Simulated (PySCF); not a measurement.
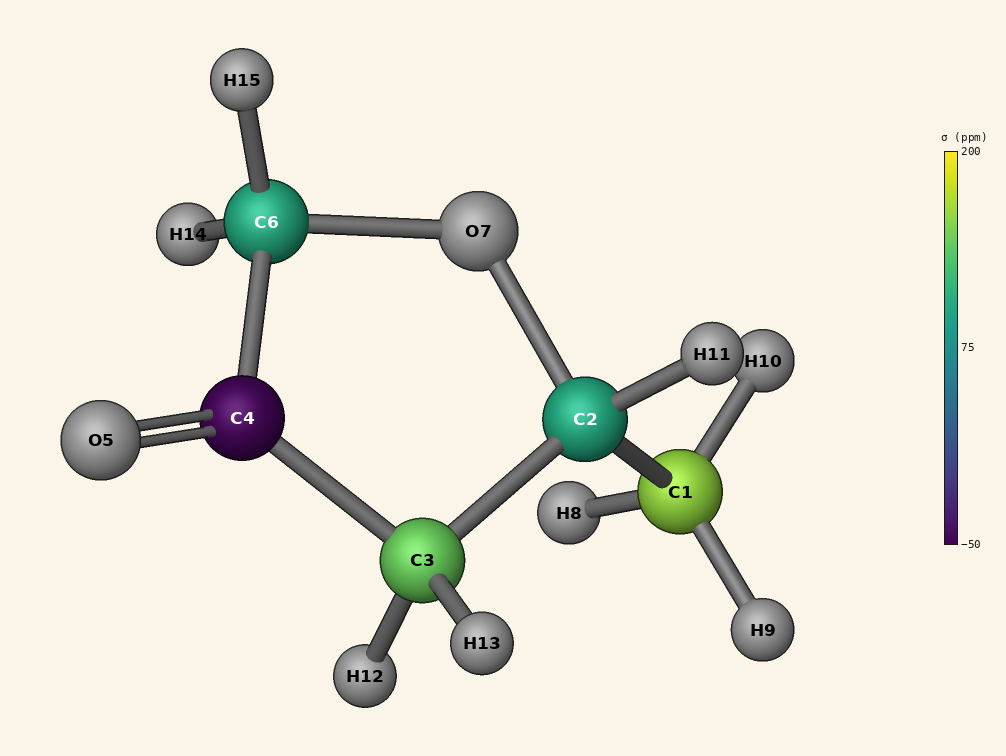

Atoms are coloured by their isotropic NMR shieldings (C only, the others grey). Geometry: a frame of a GFN2-xTB molecular-dynamics simulation, not a minimum. Properties computed with GIAO PBE0/pcSseg-1 NMR shielding, non-relativistic, gas phase (PySCF 2.14.0).

Give the isotropic NMR shieldings of the C atoms atom by atom.

| atom | σ (ppm) |
| --- | --- |
| C1 | 160.4 |
| C2 | 102.9 |
| C3 | 142.7 |
| C4 | −45.1 |
| C6 | 104.9 |

Time and hardware: the PBE0/pcSseg-1 NMR shielding run behind this (15 atoms in its input) took 51 s on one thread (processor not recorded).
